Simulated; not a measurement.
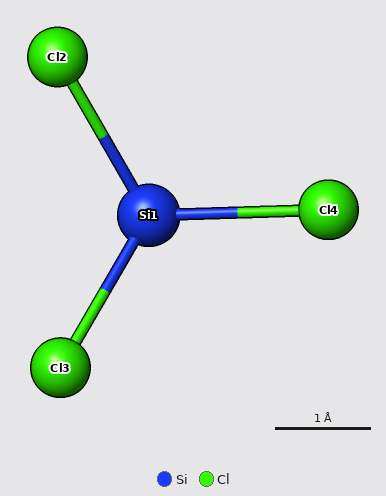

The structure as given in the input (ball-and-stick view, seen on its broad side; atoms are numbered from 1 in the order of the input). Bond lengths as drawn: Cl–Si 2.02 Å.

**Geometry relaxation of SiCl$_{3}$**

System: SiCl$_{3}$, multiplicity 2.
Method: wB97X-V/def2-SVP, UKS.

Figures and captions count atoms from 1; the log counts them from 0 in places.

Input file:
```yaml
basis:
  gaussian: {orbitals: def2-SVP}
crystal:
  periodic: [false, false, false]
  atoms:
    - {symbol: Si, position_ang: [0.010000, -0.014700, -0.008300]}
    - {symbol: Cl, position_ang: [1.655400, -1.185900, 0.078100]}
    - {symbol: Cl, position_ang: [-1.212100, -0.676900, -1.476100]}
    - {symbol: Cl, position_ang: [0.559300, 1.891400, -0.397500]}
magnetization: {spin_polarized: true, initial_magnetization: 1}
hamiltonian: {xc: {name: wB97X-V}}
relax: {}
```

Hardware: 1 thread of Intel Xeon @ 2.90GHz (Ice Lake), 64 GiB of memory available, shared host.

Launch command:
```bash
dft run in.yaml --threads 1 --pin off --max-ram 3480MiB --events-out events.jsonl --progress --plain --runs-dir runs
```

Log:
```
The last accepted step is kept in runs//last_step.txt (removed where the run ends without a failure and the disk answers)
Functional definition: wB97X-V
  name "wB97X-V"
  parameter omega = 0.3/bohr
  parameter cx = 0.167
  parameter cx1 = 0.603
  parameter cx2 = 1.194
  parameter css0 = 0.556
  parameter css1 = -0.257
  parameter cos0 = 1.219
  parameter cos1 = -1.850
  parameter b = 6.0
  parameter c = 0.01
  exchange = spin_sum(e_x_unif_sr(omega)*poly(b97_u_x, 1 - cx, cx1, cx2)) + cx*exact_x_sr(omega) + exact_x_lr(omega)
  correlation = spin_sum(e_c_pw_same_spin*poly(b97_u_same, css0, css1))
      + integral(e_c_pw_opposite_spin*poly(b97_u_opposite, cos0, cos1)) + vv10(b, c)
692 factors; integrals over basis functions are off by at most 1.3e-4 eV
240 factors; integrals over basis functions are off by at most 3.6e-7 eV
mean field evaluation 1: about -45425.8459 eV, gradient 1.3e1 eV
mean field evaluation 2: about -45426.4274 eV, gradient 1.0e1 eV
mean field evaluation 4: about -45427.0047 eV, gradient 2.9e-1 eV
mean field evaluation 8: about -45427.0141 eV, gradient 6.9e-3 eV
mean field -45427.01409743 eV, -1669.4119765445 hartree, gradient 3.4e-5 eV, S^2 0.751956; 0 other end points of the search recorded, 0 dependent functions left out
the calculation of the forces begins
reference -45427.01409688 eV, -1669.4119765243 hartree; 33, 32 occupied and 39, 40 virtual orbitals, 692 factors
relax step   1: F+E_penalty+E_count = -45427.01409743 eV  Δ(F+E_penalty+E_count) = +0.000e0 eV  max|allowed force component| = 7.119e-1 eV/Å  Δτ_max = 0.0000 Å  (25 SCF iters, accepted)
these checks for a lower state are left out or cut short: starts, cluster_reference, orbital_swaps, neighbouring_geometries, increment
692 factors; integrals over basis functions are off by at most 1.0e-4 eV
240 factors; integrals over basis functions are off by at most 3.6e-7 eV
mean field evaluation 16: about -45427.0246 eV, gradient 2.3e0 eV
mean field -45427.05168297 eV, -1669.4133577877 hartree, gradient 4.0e-5 eV, S^2 0.752331; 0 other end points of the search recorded, 0 dependent functions left out
the calculation of the forces begins
reference -45427.05168238 eV, -1669.4133577658 hartree; 33, 32 occupied and 39, 40 virtual orbitals, 692 factors
relax step   2: F+E_penalty+E_count = -45427.05168297 eV  Δ(F+E_penalty+E_count) = -3.759e-2 eV  max|allowed force component| = 1.156e-1 eV/Å  Δτ_max = 0.0335 Å  (27 SCF iters, accepted)
these checks for a lower state are left out or cut short: starts, cluster_reference, orbital_swaps, neighbouring_geometries, increment
692 factors; integrals over basis functions are off by at most 1.1e-4 eV
240 factors; integrals over basis functions are off by at most 3.6e-7 eV
mean field -45427.05276188 eV, -1669.4133974368 hartree, gradient 3.8e-5 eV, S^2 0.752279; 0 other end points of the search recorded, 0 dependent functions left out
the calculation of the forces begins
reference -45427.05276129 eV, -1669.4133974150 hartree; 33, 32 occupied and 39, 40 virtual orbitals, 692 factors
relax step   3: F+E_penalty+E_count = -45427.05276188 eV  Δ(F+E_penalty+E_count) = -1.079e-3 eV  max|allowed force component| = 1.756e-2 eV/Å  Δτ_max = 0.0059 Å  (27 SCF iters, accepted)
these checks for a lower state are left out or cut short: starts, cluster_reference, orbital_swaps, neighbouring_geometries, increment
692 factors; integrals over basis functions are off by at most 1.1e-4 eV
240 factors; integrals over basis functions are off by at most 3.6e-7 eV
mean field -45427.05277562 eV, -1669.4133979417 hartree, gradient 6.6e-5 eV, S^2 0.752270; 0 other end points of the search recorded, 0 dependent functions left out
the calculation of the forces begins
reference -45427.05277503 eV, -1669.4133979200 hartree; 33, 32 occupied and 39, 40 virtual orbitals, 692 factors
relax step   4: F+E_penalty+E_count = -45427.05277562 eV  Δ(F+E_penalty+E_count) = -1.374e-5 eV  max|allowed force component| = 6.307e-3 eV/Å  Δτ_max = 0.0021 Å  (20 SCF iters, accepted)
692 factors; integrals over basis functions are off by at most 1.1e-4 eV
240 factors; integrals over basis functions are off by at most 3.6e-7 eV
mean field evaluation 32: about -45425.7601 eV, gradient 1.4e1 eV
```

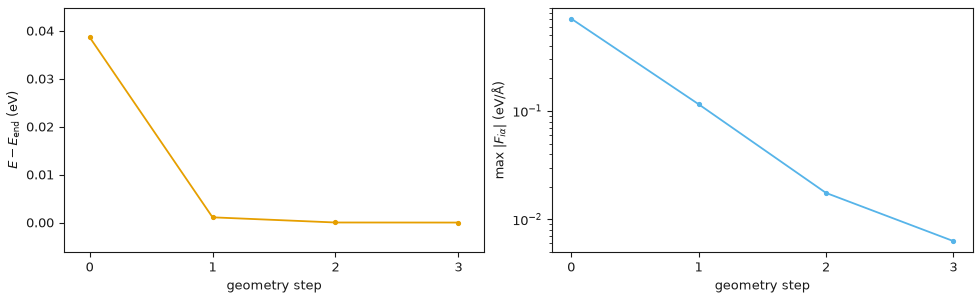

Progress of the relaxation, step by step (the first geometry is step 0 here and step 1 in the log).

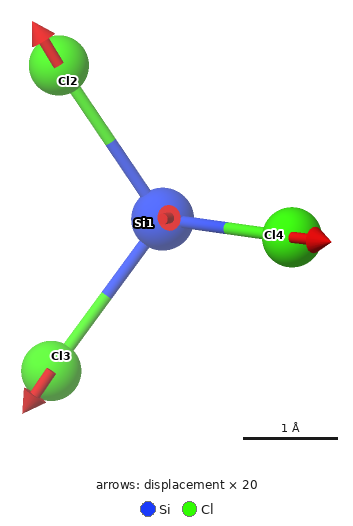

The starting structure with the displacements as red arrows, magnified 20 times (ball-and-stick view, seen at a tilt). The two geometries are laid on each other by the best rigid fit. Over 3 geometry steps the energy falls by 0.039 eV. Largest force component: 0.71 eV/Å at the start, 0.0063 eV/Å at the end. The largest moves after the best rigid fit, 0.028 Å, are those of Cl2, Cl3 and Cl4. Largest moves by element: Cl 0.028 Å, Si 0.019 Å. Among the contacts that change: Si1–Cl2 2.022 → 2.056 Å. (Atoms are counted from 1 in the order of the input.)

```
mean field -45427.05277562 eV, -1669.4133979417 hartree, gradient 6.6e-5 eV, S^2 0.752270; 1 other end points of the search recorded, 0 dependent functions left out
the calculation of the forces begins
reference -45427.05277503 eV, -1669.4133979200 hartree; 33, 32 occupied and 39, 40 virtual orbitals, 692 factors
Total energy: -45427.05277503 eV, -1669.4133979200 hartree
Atom 0 at     0.000755    -0.015425     0.008567 Å, force    -0.003462    -0.000262     0.006307 eV/Å
Atom 1 at     1.677424    -1.202786     0.082188 Å, force     0.001261    -0.000014    -0.002047 eV/Å
Atom 2 at    -1.231171    -0.686461    -1.494295 Å, force     0.001031     0.000034    -0.002172 eV/Å
Atom 3 at     0.565592     1.918572    -0.400260 Å, force     0.001170     0.000242    -0.002088 eV/Å
Dipole moment:    -0.081643    -0.006132     0.148686 e Å
```

Trajectory as extended XYZ (Å, eV, eV/Å), 4 frames, from step=1 to step=4:
```
4
Properties=species:S:1:pos:R:3:forces:R:3 step=1 energy=-45427.01410
Si    0.0100   -0.0147   -0.0083   -0.3904  -0.0299   0.7116
Cl    1.6554   -1.1859    0.0781    0.6227  -0.4358   0.0153
Cl   -1.2121   -0.6769   -1.4761   -0.4466  -0.2462  -0.5645
Cl    0.5593    1.8914   -0.3975    0.2142   0.7119  -0.1623
4
Properties=species:S:1:pos:R:3:forces:R:3 step=2 energy=-45427.05168
Si   -0.0002   -0.0155    0.0104    0.0548   0.0041  -0.0998
Cl    1.6815   -1.2062    0.0835   -0.0985   0.0712  -0.0078
Cl   -1.2352   -0.6884   -1.4974    0.0757   0.0403   0.0866
Cl    0.5666    1.9239   -0.4003   -0.0319  -0.1156   0.0211
4
Properties=species:S:1:pos:R:3:forces:R:3 step=3 energy=-45427.05276
Si   -0.0003   -0.0155    0.0104    0.0097   0.0007  -0.0176
Cl    1.6774   -1.2025    0.0814   -0.0075   0.0037   0.0037
Cl   -1.2305   -0.6863   -1.4947    0.0018   0.0020   0.0087
Cl    0.5659    1.9181   -0.4009   -0.0039  -0.0064   0.0052
4
Properties=species:S:1:pos:R:3:forces:R:3 step=4 energy=-45427.05278
Si    0.0008   -0.0154    0.0086   -0.0035  -0.0003   0.0063
Cl    1.6774   -1.2028    0.0822    0.0013   0.0000  -0.0020
Cl   -1.2312   -0.6865   -1.4943    0.0010   0.0000  -0.0022
Cl    0.5656    1.9186   -0.4003    0.0012   0.0002  -0.0021
```

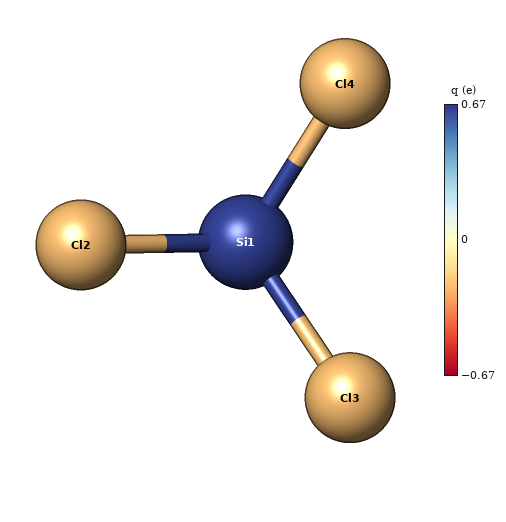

Mulliken charges, as the colour of each atom (ball-and-stick view, seen at a tilt; atoms are numbered from 1 in the order of the input). By element: Si +0.64 and Cl −0.21 e.

Summary:

- outcome: converged
- total energy: −1669.413398 hartree
- basis functions: 72
- largest force: 0.007 eV/Å
- ⟨S²⟩: 0.752
- SCF solution under orbital rotations: stable
- dipole moment: 0.82 D
- wall time: 37 s
- peak memory: 0.34 GiB
